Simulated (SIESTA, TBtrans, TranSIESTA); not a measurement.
# Al(111) with the stacking steps -: electron transport, first of a series, part 3 of 4

Aim: the trend of the conductance over a series that starts from Al(111) with the stacking steps -. The current runs along the third cell vector; the first and last atoms are layers of the leads.

SIESTA 5.4.2, TranSIESTA 5.4.2 and TBtrans 5.4.2; PBE, numerical atomic orbitals (DZP), PseudoDojo norm-conserving files converted to PSML; Green functions with half-infinite leads (the session's first sound run).

So far, conductance (G₀): step 4 (transmission at zero bias, 14 atoms, case reversed stacking …) 1.16; step 6 (16 atoms, case reversed stacking steps 2) 1.18; step 8 (15 atoms, case reversed stacking steps 3) 1.04.

**9. The junction at zero bias, 17 atoms, case reversed stacking steps 4**

This step: PBE, numerical atomic orbitals (DZP), PseudoDojo norm-conserving files converted to PSML; open system by non-equilibrium Green functions (TranSIESTA 5.4.2).

System of this step: Al(111) with the stacking steps - - - -. The cell holds 17 atoms: 17 Al. Its edges and angles: a = 2.857 Å, b = 2.857 Å, c = 39.652 Å, α = 90.0°, β = 90.0°, γ = 60.0°. Regions: left electrode layer, 3 atoms (3 Al); scattering region, 11 atoms (11 Al); right electrode layer, 3 atoms (3 Al). The structure's axis is c.

Changed here: reversed stacking steps 4.

Input file DEV.fdf:

```
SystemLabel DEV
NumberOfAtoms 17
NumberOfSpecies 1
%block ChemicalSpeciesLabel
  1 13 Al
%endblock ChemicalSpeciesLabel
LatticeConstant 1.0 Ang
%block LatticeVectors
  2.856711 0.000000 0.000000
  1.428356 2.473985 0.000000
  0.000000 0.000000 39.652416
%endblock LatticeVectors
AtomicCoordinatesFormat Ang
%block AtomicCoordinatesAndAtomicSpecies
  0.000000 0.000000 1.166248 1
  1.428356 0.824662 3.498743 1
  2.856711 1.649323 5.831238 1
  0.000000 0.000000 8.163733 1
  1.428356 0.824662 10.496228 1
  2.856711 1.649323 12.828723 1
  1.428356 0.824662 15.161218 1
  0.000000 0.000000 17.493713 1
  2.856711 1.649323 19.826208 1
  1.428356 0.824662 22.158703 1
  2.856711 1.649323 24.491198 1
  0.000000 0.000000 26.823694 1
  1.428356 0.824662 29.156189 1
  2.856711 1.649323 31.488684 1
  0.000000 0.000000 33.821179 1
  1.428356 0.824662 36.153674 1
  2.856711 1.649323 38.486169 1
%endblock AtomicCoordinatesAndAtomicSpecies
XC.Functional GGA
XC.Authors PBE
PAO.BasisSize DZP
PAO.EnergyShift 0.01 Ry
PAO.SplitNorm 0.15
Mesh.Cutoff 250 Ry
ElectronicTemperature 300 K
Spin non-polarized
MaxSCFIterations 200
SCF.MustConverge true
SCF.DM.Tolerance 0.002
SCF.H.Tolerance 0.03 eV
TS.SCF.DM.Tolerance 0.0001
TS.SCF.H.Tolerance 2.205e-04 Ry
SCF.Mixer.Method Pulay
SCF.Mixer.Weight 0.05
SCF.Mixer.History 10
WriteMullikenPop 1
%block kgrid.MonkhorstPack
  10 0 0 0.0
  0 10 0 0.0
  0 0 2 0.0
%endblock kgrid.MonkhorstPack
%block TS.Elecs
  Left
  Right
%endblock TS.Elecs
%block TS.Elec.Left
  HS ELEC.TSHS
  DM-init bulk
  chemical-potential Left
  semi-inf-direction -A3
  electrode-position 1
  bulk true
  Eta 0.0001 eV
  Out-of-core true
  tbt.Out-of-core false
%endblock TS.Elec.Left
%block TS.Elec.Right
  HS ELEC.TSHS
  DM-init bulk
  chemical-potential Right
  semi-inf-direction +A3
  electrode-position end -1
  bulk true
  Eta 0.0001 eV
  Out-of-core true
  tbt.Out-of-core false
%endblock TS.Elec.Right
%block TS.ChemPots
  Left
  Right
%endblock TS.ChemPots
%block TS.ChemPot.Left
  mu V/2
  contour.eq
    begin
      C-Left
      T-Left
    end
%endblock TS.ChemPot.Left
%block TS.Contour.C-Left
  part circle
  from -30.0 eV + V/2 to -10 kT + V/2
  points 25
  method g-legendre
%endblock TS.Contour.C-Left
%block TS.Contour.T-Left
  part tail
  from prev to inf
  points 10
  method g-fermi
%endblock TS.Contour.T-Left
%block TS.ChemPot.Right
  mu -V/2
  contour.eq
    begin
      C-Right
      T-Right
    end
%endblock TS.ChemPot.Right
%block TS.Contour.C-Right
  part circle
  from -30.0 eV - V/2 to -10 kT - V/2
  points 25
  method g-legendre
%endblock TS.Contour.C-Right
%block TS.Contour.T-Right
  part tail
  from prev to inf
  points 10
  method g-fermi
%endblock TS.Contour.T-Right
TS.Elecs.Neglect.Principal true
TS.Contours.Eq.Pole 2.5 eV
%block TS.Contours.nEq
  neq
%endblock TS.Contours.nEq
%block TS.Contour.nEq.neq
  part line
  from -|V|/2 - 5 kT to |V|/2 + 5 kT
  delta 0.02 eV
  method mid-rule
%endblock TS.Contour.nEq.neq
Diag.ParallelOverK true
SaveElectrostaticPotential true
DM.UseSaveDM true
SolutionMethod transiesta
TS.Voltage 0 eV
TS.SCF.dQ.Converge false
TS.Contours.nEq.Eta 0.005 eV
```

Command:

```
$ OMP_NUM_THREADS=1 mpirun -n 4 siesta DEV.fdf > s3.scf0.out
```

The log of the run:

```text
[...]
initatomlists: Number of atoms, orbitals, and projectors:     17   221   306
siesta: k-grid: Number of k-points = 116
ts: Voltage                                         =    0.0000 Volts
Attempting to read DM, EDM from TSDE file... Failed...
Attempting to read DM from file... Failed...
InitMesh: MESH = 24 x 24 x 384 = 221184
[...]
iscf     Eharris(eV)        E_KS(eV)     FreeEng(eV)     dDmax    Ef(eV) dHmax(eV)
[...]
ts-scf:   24    -1262.934051    -1262.935647    -1262.935647  0.000153 -4.839924  0.005086
[...]
ts-scf:   26    -1262.937995    -1262.936621    -1262.936621  0.000043 -4.839924  0.003282
ts-q:    32.024     8.033     0.975     8.033     0.969  0.601E-03
ts-scf:   27    -1262.936531    -1262.936577    -1262.936577  0.000020 -4.839924  0.002651
[...]
SCF Convergence by DM+H criterion
max |DM_out - DM_in|         :     0.0000197533
max |H_out - H_in|      (eV) :     0.0026506708
     Q(TS) - Q(dev)          :     0.0006012770
SCF cycle converged after 27 iterations
Total charge                  [Q]  :     51.00060
Excess charge                [dQ]  :  6.01277E-04
siesta:         Total =   -1070.519837
siesta:         Fermi =      -4.839924
Job completed
```

It took 3.1 min on 4 MPI ranks of Arm Neoverse V1, shared host; peak memory 1.1 GiB.

The open region is not held to a fixed charge; it ends 6.0e-4 electron over neutrality, which is small.

**10. Transmission at zero bias, 17 atoms, case reversed stacking steps 4**

This step: PBE, numerical atomic orbitals (DZP), PseudoDojo norm-conserving files converted to PSML; open system by non-equilibrium Green functions (TBtrans 5.4.2).

Input file TBT.fdf:

```
TS.Voltage 0 eV
%block TBT.k
  18 0 0 0.0
  0 18 0 0.0
  0 0 1 0.0
%endblock TBT.k
%block TBT.Contour.line
  from -1.02 eV to 1.02 eV
  delta 0.04 eV
  method mid-rule
%endblock TBT.Contour.line
TBT.T.Bulk true
TBT.DOS.Gf true
TBT.T.Eig 0
TBT.Elecs.Eta 0.0001 eV
%include DEV.fdf
```

Command:

```
$ OMP_NUM_THREADS=1 mpirun -n 4 tbtrans TBT.fdf > s3.tbt0.out
```

The log of the run:

```text
[set-up: chosen lines alone; mixer, timer, moment and ruler lines and repeats of a warning are left out throughout]
                           *  WELCOME TO TBtrans  *
reinit: Reading from file TBT.fdf
reinit: System Label: DEV
tbt: Number of transport k-points = 164
tbt: Electronic temperature (reference)             =  300.0000 K
tbt: No applied bias
tbt:           >> Electrodes <<
tbt: >> Left
tbt:   Chemical shift                               =    0.000000 eV
tbt:   Electronic temperature                       =  300.000000 K
[...]
Overlap          :  S(37,6368)|@R=2 =   0.00
 Right principal cell is extending out with 384 elements:
    Atom 1 connects with atom 3
    Orbital 11 connects with orbital 37
    Hamiltonian value: |H(11,9826)|@R=-2 =  0.108E-06 eV
    Overlap          :  S(11,9826)|@R=-2 =   0.00
Region (11): [A]-device
  [ 4 -- 14 ]
  [ 1 -- 3 ]
  [ 4 -- 7 ]
  [ 15 -- 17 ]
  [ 11 -- 14 ]
Region (4): [TRI] device region
tbt: [memory] sum of electrode and sparse: 12.095 MB
tbt: Estimated file size of DEV.TBT.nc: 7.158 MB
[...]
Currents (ensure entire Fermi function window):
Left -> Right, V [V] / I [A]:  0.00000     V /  0.00000     A
Left -> Right, V [V] / P [W]:  0.00000     V /  0.00000     W
```

It took 30 s on 4 MPI ranks; peak memory 0.26 GiB.

One spin. Table of transmission by energy, zero at the Fermi level:

| energy (eV) | transmission |
| --- | --- |
| -1.000 | 0.889 |
| -0.920 | 0.926 |
| -0.800 | 0.971 |
| -0.720 | 1.02 |
| -0.600 | 0.986 |
| -0.520 | 0.967 |
| -0.400 | 1.01 |
| -0.320 | 0.980 |
| -0.200 | 1.02 |
| -0.120 | 1.07 |
| -0.080 | 1.08 |
| 0.000 | 1.03 |
| 0.120 | 1.10 |
| 0.200 | 1.13 |
| 0.320 | 1.20 |
| 0.400 | 1.22 |
| 0.440 | 1.26 |
| 0.480 | 1.25 |
| 0.600 | 1.23 |
| 0.720 | 1.20 |
| 0.800 | 1.27 |
| 0.880 | 1.29 |
| 1.000 | 1.25 |

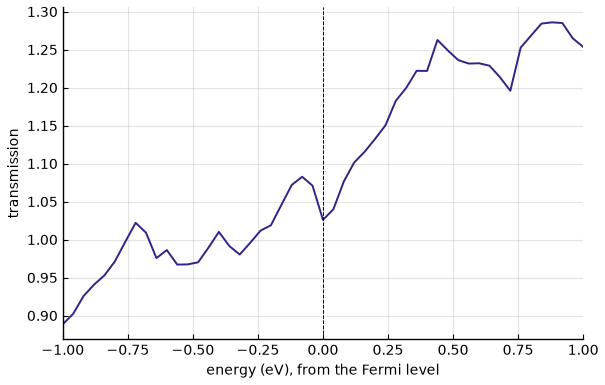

Transmission against energy.

The conductance is 1.05 G0, 9.8 % under that of the case reversed stacking steps 1. Per area that is a resistance of 8.7e-4 Ω µm², or 0.183 fΩ m² once the contact resistance of the lead's 1.330 channels (thermal mean) is taken off.

**11. Self-consistent junction, 0 V, 19 atoms, case reversed stacking steps 5**

This step: PBE, numerical atomic orbitals (DZP), PseudoDojo norm-conserving files converted to PSML; open system by non-equilibrium Green functions (TranSIESTA 5.4.2).

System of this step: Al(111) with the stacking steps - - - - -. The cell holds 19 atoms: 19 Al. Cell: a = 2.857 Å, b = 2.857 Å, c = 44.317 Å, α = 90.0°, β = 90.0°, γ = 60.0°. Regions: left electrode layer, 3 atoms (3 Al); scattering region, 13 atoms (13 Al); right electrode layer, 3 atoms (3 Al). The structure's axis is c.

Changed here: reversed stacking steps 5.

Changes to DEV.fdf since step 9:

```diff
@@ -1,3 +1,3 @@
 SystemLabel DEV
-NumberOfAtoms 17
+NumberOfAtoms 19
 NumberOfSpecies 1
@@ -10,3 +10,3 @@
   1.428356 2.473985 0.000000
-  0.000000 0.000000 39.652416
+  0.000000 0.000000 44.317407
 %endblock LatticeVectors
@@ -24,9 +24,11 @@
   1.428356 0.824662 22.158703 1
-  2.856711 1.649323 24.491198 1
-  0.000000 0.000000 26.823694 1
-  1.428356 0.824662 29.156189 1
-  2.856711 1.649323 31.488684 1
-  0.000000 0.000000 33.821179 1
-  1.428356 0.824662 36.153674 1
-  2.856711 1.649323 38.486169 1
+  0.000000 0.000000 24.491198 1
+  1.428356 0.824662 26.823694 1
+  2.856711 1.649323 29.156189 1
+  0.000000 0.000000 31.488684 1
+  1.428356 0.824662 33.821179 1
+  2.856711 1.649323 36.153674 1
+  0.000000 0.000000 38.486169 1
+  1.428356 0.824662 40.818664 1
+  2.856711 1.649323 43.151159 1
 %endblock AtomicCoordinatesAndAtomicSpecies
```

Command:

```
$ OMP_NUM_THREADS=1 mpirun -n 4 siesta DEV.fdf > s4.scf0.out
```

The log of the run:

```text
[...]
initatomlists: Number of atoms, orbitals, and projectors:     19   247   342
siesta: k-grid: Number of k-points = 116
ts: Voltage                                         =    0.0000 Volts
Attempting to read DM, EDM from TSDE file... Failed...
Attempting to read DM from file... Failed...
InitMesh: MESH = 24 x 24 x 432 = 248832
[...]
iscf     Eharris(eV)        E_KS(eV)     FreeEng(eV)     dDmax    Ef(eV) dHmax(eV)
[...]
ts-scf:   17    -1388.871192    -1388.873775    -1388.873775  0.000065 -4.850441  0.013459
[...]
ts-scf:   19    -1388.874369    -1388.874967    -1388.874967  0.000013 -4.850441  0.006453
ts-q:    38.029     8.033     0.972     8.033     0.965 -0.708E-03
ts-scf:   20    -1388.875344    -1388.875154    -1388.875154  0.000025 -4.850441  0.002173
[...]
SCF Convergence by DM+H criterion
max |DM_out - DM_in|         :     0.0000245567
max |H_out - H_in|      (eV) :     0.0021734774
     Q(TS) - Q(dev)          :    -0.0007076711
SCF cycle converged after 20 iterations
Total charge                  [Q]  :     56.99929
Excess charge                [dQ]  : -7.07671E-04
siesta:         Total =   -1196.458430
siesta:         Fermi =      -4.850441
Job completed
```

The job ended after 3 min (4 MPI ranks; peak memory 1.2 GiB).

The open region is not held to a fixed charge; it ends 7.1e-4 electron under neutrality, which is small.

**12. T(E) at 0 V, 19 atoms, case reversed stacking steps 5**

This step: PBE, numerical atomic orbitals (DZP), PseudoDojo norm-conserving files converted to PSML; open system by non-equilibrium Green functions (TBtrans 5.4.2).

TBT.fdf is that of step 10.

Command:

```
$ OMP_NUM_THREADS=1 mpirun -n 4 tbtrans TBT.fdf > s4.tbt0.out
```

The log of the run:

```text
[set-up: chosen lines alone; mixer, timer, moment and ruler lines and repeats of a warning are left out throughout]
                           *  WELCOME TO TBtrans  *
reinit: Reading from file TBT.fdf
reinit: System Label: DEV
tbt: Number of transport k-points = 164
tbt: Electronic temperature (reference)             =  300.0000 K
tbt: No applied bias
tbt:           >> Electrodes <<
tbt: >> Left
tbt:   Chemical shift                               =    0.000000 eV
tbt:   Electronic temperature                       =  300.000000 K
[...]
Overlap          :  S(37,6368)|@R=2 =   0.00
 Right principal cell is extending out with 384 elements:
    Atom 1 connects with atom 3
    Orbital 11 connects with orbital 37
    Hamiltonian value: |H(11,9826)|@R=-2 =  0.108E-06 eV
    Overlap          :  S(11,9826)|@R=-2 =   0.00
Region (13): [A]-device
  [ 4 -- 16 ]
  [ 1 -- 3 ]
  [ 4 -- 7 ]
  [ 17 -- 19 ]
  [ 13 -- 16 ]
Region (4): [TRI] device region
tbt: [memory] sum of electrode and sparse: 13.314 MB
tbt: Estimated file size of DEV.TBT.nc: 7.987 MB
[...]
Currents (ensure entire Fermi function window):
Left -> Right, V [V] / I [A]:  0.00000     V /  0.00000     A
Left -> Right, V [V] / P [W]:  0.00000     V /  0.00000     W
```

Run time: 32 s. Hardware: 4 MPI ranks; peak memory 0.21 GiB.

One spin. Table of transmission by energy, zero at the Fermi level:

| energy (eV) | transmission |
| --- | --- |
| -1.000 | 0.862 |
| -0.880 | 0.902 |
| -0.760 | 1.01 |
| -0.640 | 0.966 |
| -0.520 | 0.922 |
| -0.400 | 0.992 |
| -0.280 | 0.978 |
| -0.160 | 0.986 |
| -0.040 | 1.07 |
| 0.000 | 1.06 |
| 0.040 | 1.06 |
| 0.160 | 1.12 |
| 0.280 | 1.12 |
| 0.400 | 1.13 |
| 0.520 | 1.22 |
| 0.640 | 1.26 |
| 0.760 | 1.27 |
| 0.840 | 1.27 |
| 0.880 | 1.26 |
| 1.000 | 1.21 |

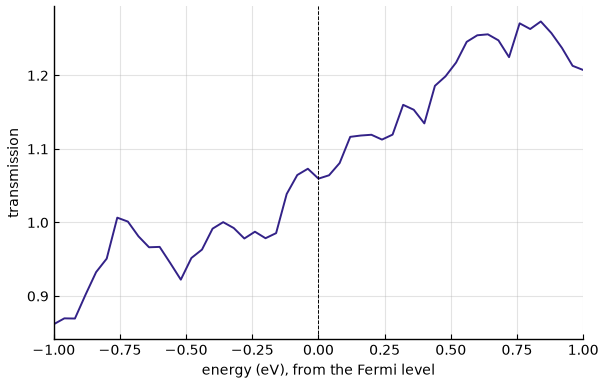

Transmission, plotted against energy.

The conductance is 1.07 G0, 8.4 % under that of the case reversed stacking steps 1. Per area that is a resistance of 8.6e-4 Ω µm², or 0.170 fΩ m² once the contact resistance of the lead's 1.330 channels (thermal mean) is taken off.

**13. Self-consistent junction, 0 V, 20 atoms, case reversed stacking steps 7**

This step: PBE, numerical atomic orbitals (DZP), PseudoDojo norm-conserving files converted to PSML; open system by non-equilibrium Green functions (TranSIESTA 5.4.2).

System of this step: Al(111) with the stacking steps - - - - - - -. The cell holds 20 atoms: 20 Al. Cell: a = 2.857 Å, b = 2.857 Å, c = 46.650 Å, α = 90.0°, β = 90.0°, γ = 60.0°. Regions: left electrode layer, 3 atoms (3 Al); scattering region, 14 atoms (14 Al); right electrode layer, 3 atoms (3 Al). The structure's axis is c.

Changed here: reversed stacking steps 7.

Changes to DEV.fdf since step 11:

```diff
@@ -1,3 +1,3 @@
 SystemLabel DEV
-NumberOfAtoms 19
+NumberOfAtoms 20
 NumberOfSpecies 1
@@ -10,3 +10,3 @@
   1.428356 2.473985 0.000000
-  0.000000 0.000000 44.317407
+  0.000000 0.000000 46.649902
 %endblock LatticeVectors
@@ -25,10 +25,11 @@
   0.000000 0.000000 24.491198 1
-  1.428356 0.824662 26.823694 1
-  2.856711 1.649323 29.156189 1
-  0.000000 0.000000 31.488684 1
-  1.428356 0.824662 33.821179 1
-  2.856711 1.649323 36.153674 1
-  0.000000 0.000000 38.486169 1
-  1.428356 0.824662 40.818664 1
-  2.856711 1.649323 43.151159 1
+  2.856711 1.649323 26.823694 1
+  1.428356 0.824662 29.156189 1
+  2.856711 1.649323 31.488684 1
+  0.000000 0.000000 33.821179 1
+  1.428356 0.824662 36.153674 1
+  2.856711 1.649323 38.486169 1
+  0.000000 0.000000 40.818664 1
+  1.428356 0.824662 43.151159 1
+  2.856711 1.649323 45.483654 1
 %endblock AtomicCoordinatesAndAtomicSpecies
```

Command:

```
$ OMP_NUM_THREADS=1 mpirun -n 4 siesta DEV.fdf > s5.scf0.out
```

The log of the run:

```text
[...]
initatomlists: Number of atoms, orbitals, and projectors:     20   260   360
siesta: k-grid: Number of k-points = 116
ts: Voltage                                         =    0.0000 Volts
Attempting to read DM, EDM from TSDE file... Failed...
Attempting to read DM from file... Failed...
InitMesh: MESH = 24 x 24 x 450 = 259200
[...]
iscf     Eharris(eV)        E_KS(eV)     FreeEng(eV)     dDmax    Ef(eV) dHmax(eV)
[...]
ts-scf:   47    -1451.852471    -1451.853957    -1451.853957  0.000112 -4.844584  0.007561
[...]
ts-scf:   49    -1451.851365    -1451.852845    -1451.852845  0.000046 -4.844584  0.003954
ts-q:    41.025     8.033     0.973     8.033     0.968  0.115E-03
ts-scf:   50    -1451.854728    -1451.853779    -1451.853779  0.000038 -4.844584  0.002792
[...]
SCF Convergence by DM+H criterion
max |DM_out - DM_in|         :     0.0000380677
max |H_out - H_in|      (eV) :     0.0027915584
     Q(TS) - Q(dev)          :     0.0001145592
SCF cycle converged after 50 iterations
Total charge                  [Q]  :     60.00011
Excess charge                [dQ]  :  1.14559E-04
siesta:         Total =   -1259.437054
siesta:         Fermi =      -4.844584
Job completed
```

Elapsed: 5.8 min, on 4 MPI ranks; peak memory 1.2 GiB.

The open region is not held to a fixed charge; it ends 1.2e-4 electron over neutrality, which is small.

**14. T(E) at 0 V, 20 atoms, case reversed stacking steps 7**

This step: PBE, numerical atomic orbitals (DZP), PseudoDojo norm-conserving files converted to PSML; open system by non-equilibrium Green functions (TBtrans 5.4.2).

TBT.fdf is that of step 12.

Command:

```
$ OMP_NUM_THREADS=1 mpirun -n 4 tbtrans TBT.fdf > s5.tbt0.out
```

The log of the run:

```text
[set-up: chosen lines alone; mixer, timer, moment and ruler lines and repeats of a warning are left out throughout]
                           *  WELCOME TO TBtrans  *
reinit: Reading from file TBT.fdf
reinit: System Label: DEV
tbt: Number of transport k-points = 164
tbt: Electronic temperature (reference)             =  300.0000 K
tbt: No applied bias
tbt:           >> Electrodes <<
tbt: >> Left
tbt:   Chemical shift                               =    0.000000 eV
tbt:   Electronic temperature                       =  300.000000 K
[...]
Overlap          :  S(37,6368)|@R=2 =   0.00
 Right principal cell is extending out with 384 elements:
    Atom 1 connects with atom 3
    Orbital 11 connects with orbital 37
    Hamiltonian value: |H(11,9826)|@R=-2 =  0.108E-06 eV
    Overlap          :  S(11,9826)|@R=-2 =   0.00
Region (14): [A]-device
  [ 4 -- 17 ]
  [ 1 -- 3 ]
  [ 4 -- 7 ]
  [ 18 -- 20 ]
  [ 14 -- 17 ]
Region (4): [TRI] device region
tbt: [memory] sum of electrode and sparse: 13.924 MB
tbt: Estimated file size of DEV.TBT.nc: 8.402 MB
[...]
Currents (ensure entire Fermi function window):
Left -> Right, V [V] / I [A]:  0.00000     V /  0.00000     A
Left -> Right, V [V] / P [W]:  0.00000     V /  0.00000     W
```

It took 33 s on 4 MPI ranks; peak memory 0.21 GiB.

One spin. Table of transmission by energy, zero at the Fermi level:

| energy (eV) | transmission |
| --- | --- |
| -1.000 | 0.880 |
| -0.920 | 0.893 |
| -0.800 | 0.922 |
| -0.720 | 0.992 |
| -0.680 | 1.02 |
| -0.600 | 0.971 |
| -0.520 | 0.961 |
| -0.400 | 0.987 |
| -0.320 | 0.983 |
| -0.200 | 1.03 |
| -0.120 | 1.03 |
| 0.000 | 1.03 |
| 0.120 | 1.10 |
| 0.200 | 1.14 |
| 0.280 | 1.19 |
| 0.320 | 1.19 |
| 0.400 | 1.13 |
| 0.480 | 1.19 |
| 0.600 | 1.22 |
| 0.640 | 1.25 |
| 0.720 | 1.20 |
| 0.800 | 1.26 |
| 0.880 | 1.22 |
| 1.000 | 1.18 |

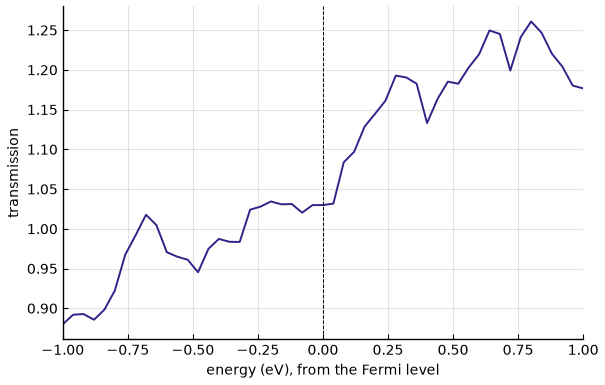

Transmission, plotted against energy.

The conductance is 1.04 G0, 11 % under that of the case reversed stacking steps 1. Per area that is a resistance of 8.8e-4 Ω µm², or 0.195 fΩ m² once the contact resistance of the lead's 1.330 channels (thermal mean) is taken off.

**15. The junction at zero bias, 22 atoms, case reversed stacking steps 8**

This step: PBE, numerical atomic orbitals (DZP), PseudoDojo norm-conserving files converted to PSML; open system by non-equilibrium Green functions (TranSIESTA 5.4.2).

System of this step: Al(111) with the stacking steps - - - - - - - -. The cell holds 22 atoms: 22 Al. Its edges and angles: a = 2.857 Å, b = 2.857 Å, c = 51.315 Å, α = 90.0°, β = 90.0°, γ = 60.0°. Regions: left electrode layer, 3 atoms (3 Al); scattering region, 16 atoms (16 Al); right electrode layer, 3 atoms (3 Al). The structure's axis is c.

Changed here: reversed stacking steps 8.

Changes to DEV.fdf since step 13:

```diff
@@ -1,3 +1,3 @@
 SystemLabel DEV
-NumberOfAtoms 20
+NumberOfAtoms 22
 NumberOfSpecies 1
@@ -10,3 +10,3 @@
   1.428356 2.473985 0.000000
-  0.000000 0.000000 46.649902
+  0.000000 0.000000 51.314892
 %endblock LatticeVectors
@@ -27,9 +27,11 @@
   1.428356 0.824662 29.156189 1
-  2.856711 1.649323 31.488684 1
-  0.000000 0.000000 33.821179 1
-  1.428356 0.824662 36.153674 1
-  2.856711 1.649323 38.486169 1
-  0.000000 0.000000 40.818664 1
-  1.428356 0.824662 43.151159 1
-  2.856711 1.649323 45.483654 1
+  0.000000 0.000000 31.488684 1
+  1.428356 0.824662 33.821179 1
+  2.856711 1.649323 36.153674 1
+  0.000000 0.000000 38.486169 1
+  1.428356 0.824662 40.818664 1
+  2.856711 1.649323 43.151159 1
+  0.000000 0.000000 45.483654 1
+  1.428356 0.824662 47.816149 1
+  2.856711 1.649323 50.148644 1
 %endblock AtomicCoordinatesAndAtomicSpecies
```

Command:

```
$ OMP_NUM_THREADS=1 mpirun -n 4 siesta DEV.fdf > s6.scf0.out
```

The log of the run:

```text
[...]
initatomlists: Number of atoms, orbitals, and projectors:     22   286   396
siesta: k-grid: Number of k-points = 116
ts: Voltage                                         =    0.0000 Volts
Attempting to read DM, EDM from TSDE file... Failed...
Attempting to read DM from file... Failed...
InitMesh: MESH = 24 x 24 x 500 = 288000
[...]
iscf     Eharris(eV)        E_KS(eV)     FreeEng(eV)     dDmax    Ef(eV) dHmax(eV)
[...]
ts-scf:   43    -1577.821192    -1577.818494    -1577.818494  0.000107 -4.836745  0.006831
[...]
ts-scf:   45    -1577.819094    -1577.818192    -1577.818192  0.000087 -4.836745  0.004869
ts-q:    47.031     8.033     0.972     8.033     0.965  0.140E-02
ts-scf:   46    -1577.817272    -1577.817736    -1577.817736  0.000016 -4.836745  0.001112
[...]
SCF Convergence by DM+H criterion
max |DM_out - DM_in|         :     0.0000164999
max |H_out - H_in|      (eV) :     0.0011122386
     Q(TS) - Q(dev)          :     0.0014007020
SCF cycle converged after 46 iterations
Total charge                  [Q]  :     66.00140
Excess charge                [dQ]  :  1.40070E-03
siesta:         Total =   -1385.401011
siesta:         Fermi =      -4.836745
Job completed
```

Elapsed: 6.3 min, on 4 MPI ranks; peak memory 1.3 GiB.

The open region is not held to a fixed charge; it ends 0.0014 electron over neutrality, which is small.

(Continued in part 4 of 4.)

[Logs are printed without paths, hosts, clocks, repeated set-up lines and the standing remarks that a program may print on its own settings, such as how far it seeks lower states.]

[Hosts, paths, dates, database ids (printed as entryN), source tags and the programs' standing remarks are cut or masked in the printed files.]

[The hand estimate by Mott's formula is printed only where it lies within 25 % of the full integral.]
